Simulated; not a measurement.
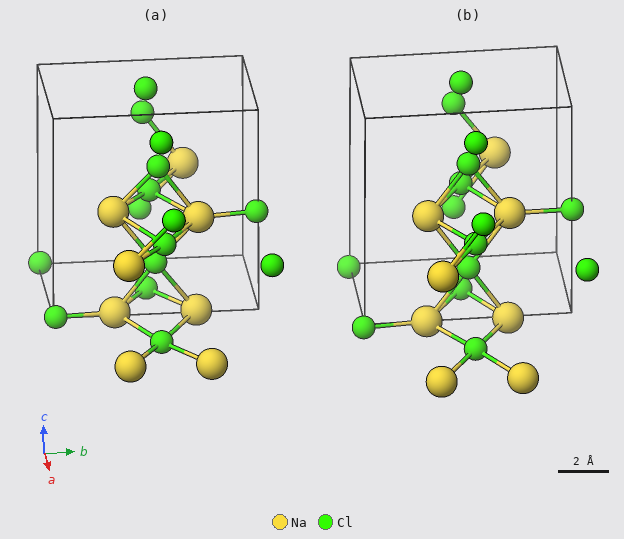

The structure of a crystal of Na2Cl3 (a generated structure, set up in P1) (coarse preliminary run) before (left) and after (right) a relaxation, at one scale.

The picture is a ball-and-stick view of the cell of the calculation, repeated 2 × 1 × 1 with one cell outlined, seen from a free direction.

Method: DFT PBE, scalar-relativistic, plane waves, PAW. Settings: plane-wave cutoff 420 eV; k-point mesh 6 × 4 × 4; occupations gaussian; smearing width 0.2 eV; no spin polarisation; cell and atoms relaxed; force threshold 0.025 eV/Å; at most 60 steps.

Question: Describe what moved and what it gained.

Answer: The run was cut off at its time limit before the relaxation converged, so the last structure is only a point on the way. The largest moves relative to the cell, 0.24 Å, are those of Cl atoms. Largest moves by element: Cl 0.24 Å, Na 0.23 Å. The volume changes by +1.0 %, with a 4.591 → 4.628 Å (+0.8 %), b 8.451 → 8.525 Å (+0.9 %), c 9.245 → 9.260 Å (+0.2 %), α 91.7° → 90.4°, β 90.6° → 97.4°, γ 90.2° → 90.9°. Near-neighbour distances that change, for instance: Cl–Na 3.150 → 2.917 Å, Cl–Na 2.658 → 2.885 Å, Cl–Na 2.446 → 2.630 Å, Cl–Na 2.435 → 2.616 Å. Bond angles that change, for instance: Cl–Na–Cl 75.2° → 63.2°, Cl–Na–Cl 66.8° → 77.9°, Cl–Na–Cl 72.6° → 63.5°. The space group stays P1 (No. 1). The energy falls by 40.5 meV per atom in 2 geometry steps. The largest force component goes from 0.62 to 0.21 eV/Å. The pressure goes from 0.48 to −0.12 GPa. Cost: 4.7 min on 1 thread of Arm Neoverse V2 (shared host), peak memory 0.87 GiB.
